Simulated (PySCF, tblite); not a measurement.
# BClFH: bond homolysis, part 2 of 4

tblite 0.8.0 and PySCF 2.14.0. Atoms count from 0.

### Step 11. Single point (BHF radical): PBE0-D3(BJ)/def2-TZVP

Geometry: PBE0-D3(BJ)/def2-SVP.

What the job is given:

```
{"job": {"kind": "sp", "xc": "PBE0", "basis": "def2-TZVP", "d3": "d3bj", "grid": 2}, "charge": 0, "multiplicity": 2}
F     -1.004227    -0.863896    -0.024978
B     -0.100632     0.070698    -0.034692
H     -0.411520     1.247326    -0.010680
```

The log of the run:

```text
coarse grid: 2792 points
cycle   1  E = -125.1382801907  dE =  7.767e-02  |g| = 2.944e-01  |ddm| = 9.848e-01
cycle   2  E = -125.0913245223  dE =  4.696e-02  |g| = 5.059e-01  |ddm| = 3.306e-01
cycle   3  E = -125.1692029340  dE = -7.788e-02  |g| = 1.494e-02  |ddm| = 1.950e-01
cycle   4  E = -125.1694219030  dE = -2.190e-04  |g| = 5.033e-03  |ddm| = 2.608e-02
cycle   5  E = -125.1694423977  dE = -2.049e-05  |g| = 1.216e-03  |ddm| = 9.364e-03
cycle   6  E = -125.1694449800  dE = -2.582e-06  |g| = 3.867e-04  |ddm| = 2.773e-03
final grid: 28184 points
cycle   7  E = -125.1716013381  dE = -4.677e-05  |g| = 1.983e-03  |ddm| = 1.548e-02
cycle   8  E = -125.1716009094  dE =  4.286e-07  |g| = 2.350e-03  |ddm| = 2.091e-03
cycle   9  E = -125.1716023842  dE = -1.475e-06  |g| = 3.967e-04  |ddm| = 1.042e-03
cycle  10  E = -125.1716024384  dE = -5.417e-08  |g| = 5.335e-05  |ddm| = 2.679e-04
cycle  11  E = -125.1716024401  dE = -1.740e-09  |g| = 1.020e-05  |ddm| = 6.262e-05
converged SCF energy = -125.1716024401
```

It took 0.7 s on 1 thread of Arm Neoverse V1, shared host.

### Step 12. Single point (Cl radical): PBE0-D3(BJ)/def2-TZVP

Geometry: atom.

What the job is given:

```
{"job": {"kind": "sp", "xc": "PBE0", "basis": "def2-TZVP", "d3": "d3bj", "grid": 2}, "charge": 0, "multiplicity": 2}
Cl     0.000000     0.000000     0.000000
```

The log of the run:

```text
coarse grid: 1624 points
cycle   1  E = -459.9927204949  dE = -7.701e-02  |g| = 9.134e-02  |ddm| = 5.274e-01
cycle   2  E = -459.9967109288  dE = -3.990e-03  |g| = 1.676e-02  |ddm| = 7.045e-02
cycle   3  E = -459.9968541031  dE = -1.432e-04  |g| = 3.925e-03  |ddm| = 1.260e-02
cycle   4  E = -459.9968627245  dE = -8.621e-06  |g| = 6.556e-04  |ddm| = 3.786e-03
final grid: 11752 points
cycle   5  E = -459.9974062419  dE = -5.168e-06  |g| = 2.167e-03  |ddm| = 3.884e-03
cycle   6  E = -459.9974068259  dE = -5.840e-07  |g| = 1.279e-03  |ddm| = 2.528e-03
cycle   7  E = -459.9974072044  dE = -3.785e-07  |g| = 3.216e-05  |ddm| = 1.009e-03
cycle   8  E = -459.9974072050  dE = -6.254e-10  |g| = 8.183e-06  |ddm| = 5.386e-05
converged SCF energy = -459.9974072050
```

Wall time 0.18 s (1 thread of Arm Neoverse V1, shared host).

### Step 13. Relaxing the molecule with GFN2-xTB

This step treats BClF radical, labelled `F[B]Cl` (the label fixes atoms and charge, not where charge and spin sit).

What the job is given:

```
{"job": {"kind": "relax", "xc": "GFN2-xTB", "basis": "xTB"}, "charge": 0, "multiplicity": 2}
F     -1.017600    -0.855100    -0.017500
B     -0.112900     0.080900    -0.034900
Cl     1.587000    -0.436100     0.005100
```

The log of the run:

```text
step      E/eV     max force
  0    -285.68561    1.213
  1    -285.71527    0.732
  2    -285.73182    0.242
  3    -285.73295    0.049
  4    -285.73300    0.027
  5    -285.73304    0.026
  6    -285.73308    0.019
  7    -285.73308    0.006
```

Step by step:

| step | energy from step 0 (eV) | largest force (eV/Å) |
| --- | --- | --- |
| 0 | 0.0000 | 1.2125 |
| 1 | -0.0297 | 0.7318 |
| 2 | -0.0462 | 0.2421 |
| 3 | -0.0473 | 0.0493 |
| 4 | -0.0474 | 0.0267 |
| 5 | -0.0474 | 0.0264 |
| 6 | -0.0475 | 0.0188 |
| 7 | -0.0475 | 0.0058 |

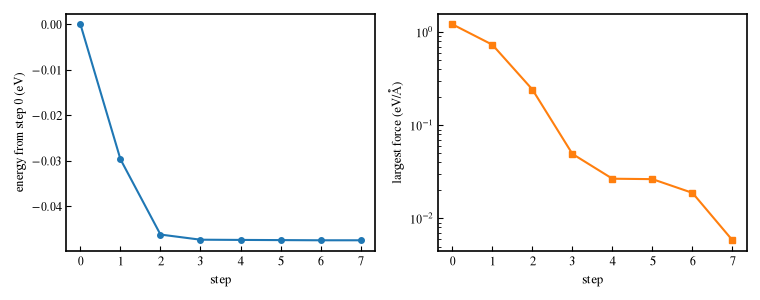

Energy and force, step by step.

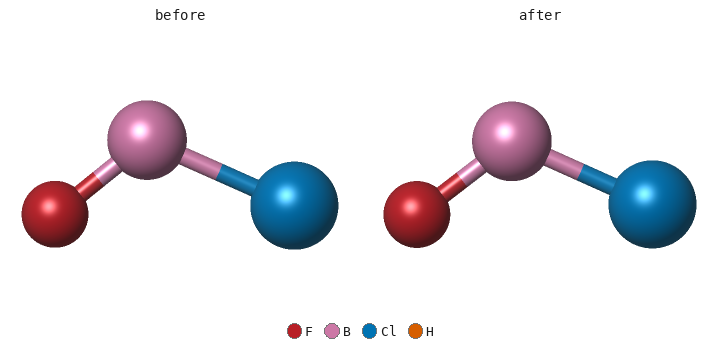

The geometry before (left) and after (right).

Distances of close pairs at the start and the end, largest changes first:

```csv
bond,before (Å),after (Å),change (Å)
B1–Cl2,1.777,1.698,-0.079
F0–B1,1.302,1.321,+0.019
```

The final coordinates are the input of the step that follows.

### Step 14. Harmonic vibrations with GFN2-xTB

What the job is given:

```
{"job": {"kind": "ir", "xc": "GFN2-xTB", "basis": "xTB"}, "charge": 0, "multiplicity": 2}
F     -1.014923    -0.856318    -0.017422
B     -0.075707     0.072107    -0.034152
Cl     1.547161    -0.426060     0.004245
```

The log of the run:

```text
mode    cm-1     km/mol
  1     362.6     10.30
  2     763.2     53.30
  3    1192.4    303.82
ZPE 13.865  H(298)-E 24.975  G(298)-E -54.072 kJ/mol  S 265.12 J/(mol K)
```

The strongest bands and the atoms that carry them (share of the mass-weighted mode):

```csv
cm⁻¹,km/mol,atoms
363,10.3,"F0 51 %, Cl2 32 %, B1 17 %"
763,53.3,"B1 77 %, Cl2 21 %"
1192,303.8,"B1 64 %, F0 36 %"
```

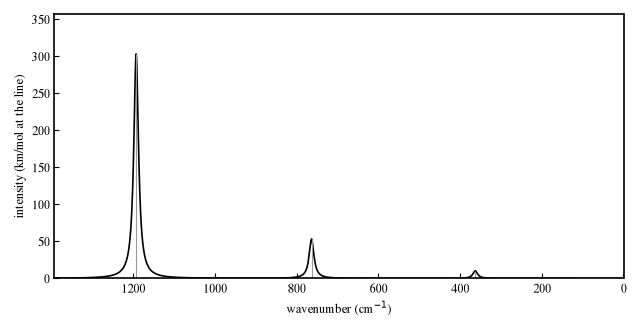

The infrared spectrum from these modes, unscaled. Lines are broadened to a width of 14 cm⁻¹ (Lorentzian).

### Step 15. Relaxing the molecule at PBE0-D3(BJ)/def2-SVP

This step treats BClF radical, labelled `F[B]Cl` (the label fixes atoms and charge, not where charge and spin sit).

What the job is given:

```
{"job": {"xc": "PBE0", "basis": "def2-SVP", "d3": "d3bj", "grid": 1, "kind": "geom"}, "charge": 0, "multiplicity": 2}
F     -1.014923    -0.856318    -0.017422
B     -0.075707     0.072107    -0.034152
Cl     1.547161    -0.426060     0.004245
```

The log of the run:

```text
step   0  E = -584.38886844  max force = 0.026450
step   1  E = -584.39040415  max force = 0.007482
step   2  E = -584.39049952  max force = 0.002688
step   3  E = -584.39053998  max force = 0.000922
step   4  E = -584.39055887  max force = 0.000288
step   5  E = -584.39055626  max force = 0.000223
optimisation converged
```

Wall time 4.5 s (1 thread of Arm Neoverse V1, shared host).

Along the way:

| step | energy from step 0 (eV) | largest force component (eV/Å) |
| --- | --- | --- |
| 0 | 0.0000 | 1.3601 |
| 1 | -0.0418 | 0.3847 |
| 2 | -0.0444 | 0.1382 |
| 3 | -0.0455 | 0.0474 |
| 4 | -0.0460 | 0.0148 |
| 5 | -0.0459 | 0.0115 |

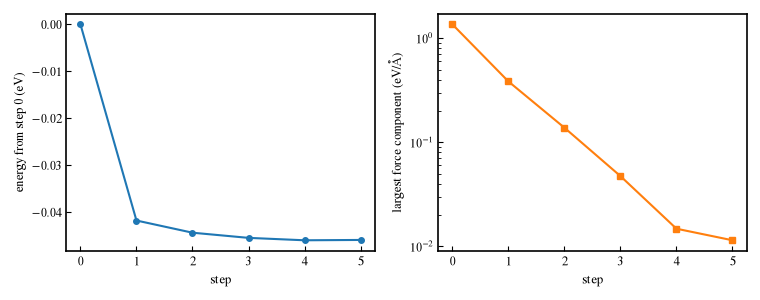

Energy and largest force along the relaxation.

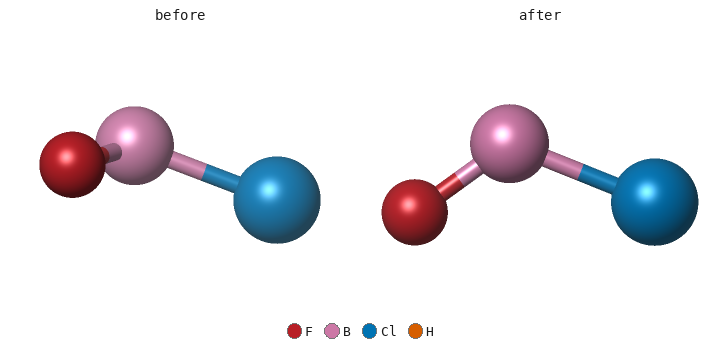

Before and after, at one scale.

Distances of close pairs at the start and the end, largest changes first:

```
  bond  before (Å)  after (Å)  change (Å)
B1–Cl2       1.698      1.741      +0.043
 F0–B1       1.321      1.302      -0.019
```

The final coordinates are the input of the step that follows.

```csv
at the end point,value
point group (found at 0.08 Å tolerance),Cs
"rotational constants (GHz, main isotopes)","112.0, 5.502, 5.244"
dipole moment (D),0.09
⟨S²⟩,0.752
```

### Step 16. Harmonic vibrations (BClF radical): PBE0-D3(BJ)/def2-SVP

What the job is given:

```
{"job": {"xc": "PBE0", "basis": "def2-SVP", "d3": "d3bj", "grid": 2, "kind": "hessian"}, "charge": 0, "multiplicity": 2}
F     -0.918336    -0.347916    -0.706377
B     -0.140387    -0.160035     0.319975
Cl     1.514722    -0.699608     0.338693
```

The log of the run:

```text
coarse grid: 3800 points
cycle   1  E = -584.2863388398  dE =  2.861e-01  |g| = 3.195e-01  |ddm| = 1.476e+00
cycle   2  E = -584.2375995210  dE =  4.874e-02  |g| = 5.081e-01  |ddm| = 5.856e-01
cycle   3  E = -584.3292942484  dE = -9.169e-02  |g| = 3.113e-02  |ddm| = 3.309e-01
cycle   4  E = -584.3296886454  dE = -3.944e-04  |g| = 1.799e-02  |ddm| = 4.869e-02
cycle   5  E = -584.3298923193  dE = -2.037e-04  |g| = 2.850e-03  |ddm| = 2.650e-02
cycle   6  E = -584.3298998533  dE = -7.534e-06  |g| = 9.237e-04  |ddm| = 5.325e-03
final grid: 34560 points
cycle   7  E = -584.3905087627  dE = -1.934e-05  |g| = 1.042e-03  |ddm| = 7.524e-03
cycle   8  E = -584.3905089725  dE = -2.098e-07  |g| = 8.042e-04  |ddm| = 2.200e-03
cycle   9  E = -584.3905092989  dE = -3.264e-07  |g| = 1.788e-04  |ddm| = 1.078e-03
cycle  10  E = -584.3905093189  dE = -1.996e-08  |g| = 4.625e-05  |ddm| = 2.603e-04
cycle  11  E = -584.3905093203  dE = -1.403e-09  |g| = 1.715e-05  |ddm| = 5.437e-05
cycle  12  E = -584.3905093205  dE = -1.578e-10  |g| = 1.131e-05  |ddm| = 2.370e-05
cycle  13  E = -584.3905093205  dE = -6.116e-11  |g| = 2.082e-06  |ddm| = 1.110e-05
converged SCF energy = -584.3905093205

mode    cm-1
  1     391.5
  2     827.8
  3    1358.8
ZPE 15.420  H(298)-E 26.379  G(298)-E -52.416 kJ/mol  S 264.28 J/(mol K)
```

It took 9.7 s on 1 thread of Arm Neoverse V1, shared host; peak memory 0.61 GiB.

Zero-point energy 15.42 kJ/mol (xTB gave 13.87).

### Step 17. Single point (BClF radical): PBE0-D3(BJ)/def2-TZVP

Geometry: PBE0-D3(BJ)/def2-SVP.

What the job is given:

```
{"job": {"kind": "sp", "xc": "PBE0", "basis": "def2-TZVP", "d3": "d3bj", "grid": 2}, "charge": 0, "multiplicity": 2}
F     -0.918336    -0.347916    -0.706377
B     -0.140387    -0.160035     0.319975
Cl     1.514722    -0.699608     0.338693
```

The log of the run:

```text
coarse grid: 3800 points
cycle   1  E = -584.6555259253  dE =  3.134e-01  |g| = 3.201e-01  |ddm| = 1.163e+00
cycle   2  E = -584.6074161213  dE =  4.811e-02  |g| = 5.257e-01  |ddm| = 4.387e-01
cycle   3  E = -584.6957237655  dE = -8.831e-02  |g| = 3.052e-02  |ddm| = 2.125e-01
cycle   4  E = -584.6960903010  dE = -3.665e-04  |g| = 2.171e-02  |ddm| = 3.817e-02
cycle   5  E = -584.6963286707  dE = -2.384e-04  |g| = 4.072e-03  |ddm| = 2.155e-02
cycle   6  E = -584.6963416375  dE = -1.297e-05  |g| = 1.669e-03  |ddm| = 6.190e-03
cycle   7  E = -584.6963437749  dE = -2.137e-06  |g| = 4.588e-04  |ddm| = 2.206e-03
final grid: 34560 points
cycle   8  E = -584.6983218827  dE = -5.659e-05  |g| = 2.445e-03  |ddm| = 1.632e-02
cycle   9  E = -584.6983220940  dE = -2.113e-07  |g| = 2.145e-03  |ddm| = 2.611e-03
cycle  10  E = -584.6983233745  dE = -1.281e-06  |g| = 6.290e-04  |ddm| = 1.197e-03
cycle  11  E = -584.6983234903  dE = -1.157e-07  |g| = 1.078e-04  |ddm| = 3.254e-04
cycle  12  E = -584.6983234945  dE = -4.275e-09  |g| = 3.164e-05  |ddm| = 7.861e-05
converged SCF energy = -584.6983234945
```

Wall time 1.7 s (1 thread of Arm Neoverse V1, shared host).

### Step 18. Relaxing the molecule with GFN2-xTB

This step treats BHCl radical, labelled `[BH]Cl` (the label fixes atoms and charge, not where charge and spin sit).

What the job is given:

```
{"job": {"kind": "relax", "xc": "GFN2-xTB", "basis": "xTB"}, "charge": 0, "multiplicity": 2}
B     -0.085900     0.066100    -0.017200
Cl     1.558800    -0.419800    -0.021100
H     -0.385900     1.228300    -0.017900
```

The log of the run:

```text
step      E/eV     max force
  0    -169.37935    1.140
  1    -169.41049    0.618
  2    -169.42232    0.163
  3    -169.42274    0.046
  4    -169.42280    0.033
  5    -169.42292    0.040
  6    -169.42296    0.031
  7    -169.42298    0.009
```

Relaxation path:

| step | energy from step 0 (eV) | largest force (eV/Å) |
| --- | --- | --- |
| 0 | 0.0000 | 1.1404 |
| 1 | -0.0311 | 0.6177 |
| 2 | -0.0430 | 0.1632 |
| 3 | -0.0434 | 0.0461 |
| 4 | -0.0435 | 0.0328 |
| 5 | -0.0436 | 0.0400 |
| 6 | -0.0436 | 0.0314 |
| 7 | -0.0436 | 0.0086 |

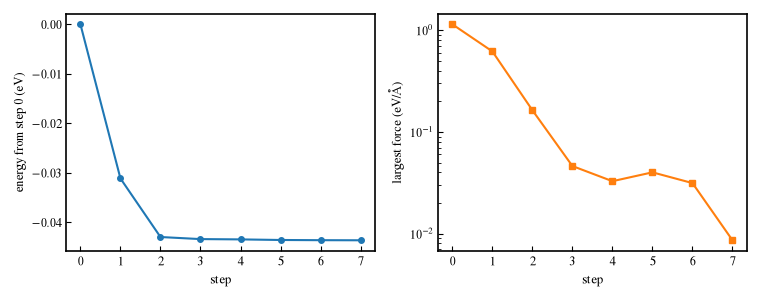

Energy and largest force along the relaxation.

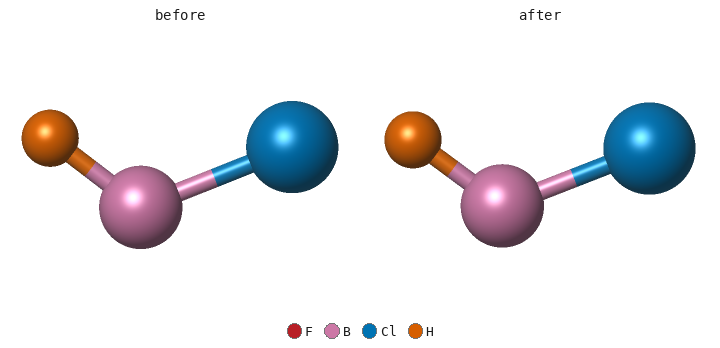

Before and after, at one scale.

Close pairs (by a distance rule), those that changed most:

```csv
bond,before (Å),after (Å),change (Å)
B0–Cl1,1.715,1.661,-0.054
B0–H2,1.200,1.170,-0.030
```

The final coordinates are the input of the step that follows.

### Step 19. Vibrational analysis with GFN2-xTB

What the job is given:

```
{"job": {"kind": "ir", "xc": "GFN2-xTB", "basis": "xTB"}, "charge": 0, "multiplicity": 2}
B     -0.064387     0.076044    -0.017286
Cl     1.525237    -0.405734    -0.021016
H     -0.373845     1.204392    -0.017907
```

The log of the run:

```text
mode    cm-1     km/mol
  1     797.1      8.92
  2     921.2     13.70
  3    2600.3    117.28
ZPE 25.832  H(298)-E 36.086  G(298)-E -35.253 kJ/mol  S 239.27 J/(mol K)
```

Which atoms move in the most intense modes:

| cm⁻¹ | km/mol | atoms |
| --- | --- | --- |
| 797 | 8.9 | H2 59 %, B0 27 %, Cl1 15 % |
| 921 | 13.7 | B0 59 %, H2 29 %, Cl1 12 % |
| 2600 | 117.3 | H2 92 % |

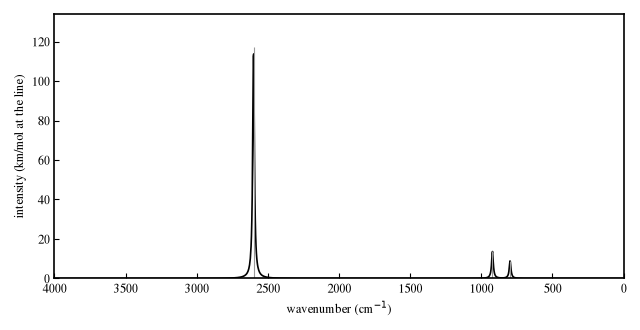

The infrared spectrum from these modes, unscaled. Lines are broadened to a width of 14 cm⁻¹ (Lorentzian).

### Step 20. Optimising the geometry at PBE0-D3(BJ)/def2-SVP

This step treats BHCl radical, labelled `[BH]Cl` (the label fixes atoms and charge, not where charge and spin sit).

What the job is given:

```
{"job": {"xc": "PBE0", "basis": "def2-SVP", "d3": "d3bj", "grid": 1, "kind": "geom"}, "charge": 0, "multiplicity": 2}
B     -0.064387     0.076044    -0.017286
Cl     1.525237    -0.405734    -0.021016
H     -0.373845     1.204392    -0.017907
```

The log of the run:

```text
step   0  E = -485.23920511  max force = 0.032220
step   1  E = -485.24162217  max force = 0.005783
step   2  E = -485.24169241  max force = 0.000635
step   3  E = -485.24169350  max force = 0.000124
optimisation converged
```

Run time: 1.7 s. Hardware: 1 thread of Arm Neoverse V1, shared host.

The steps of the relaxation:

| step | energy from step 0 (eV) | largest force component (eV/Å) |
| --- | --- | --- |
| 0 | 0.0000 | 1.6568 |
| 1 | -0.0658 | 0.2974 |
| 2 | -0.0677 | 0.0327 |
| 3 | -0.0677 | 0.0064 |

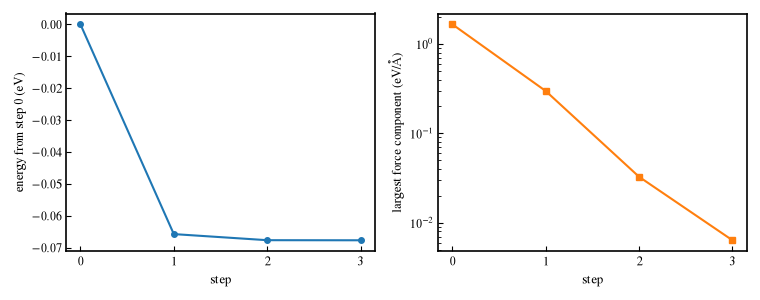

Energy and force, step by step.

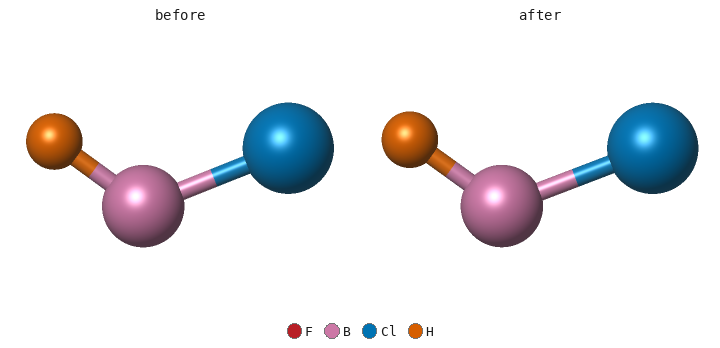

The geometry before (left) and after (right).

Distances of close pairs at the start and the end, largest changes first:

| bond | before (Å) | after (Å) | change (Å) |
| --- | --- | --- | --- |
| B0–Cl1 | 1.661 | 1.718 | +0.057 |
| B0–H2 | 1.170 | 1.207 | +0.037 |

The next job starts from the end point, and lists it.

| at the end point | value |
| --- | --- |
| point group (found at 0.08 Å tolerance) | Cs |
| rotational constants (GHz, main isotopes) | 583.7, 17.620, 17.104 |
| dipole moment (D) | 0.53 |
| ⟨S²⟩ | 0.752 |

(Part 2 of 4 ends here.)
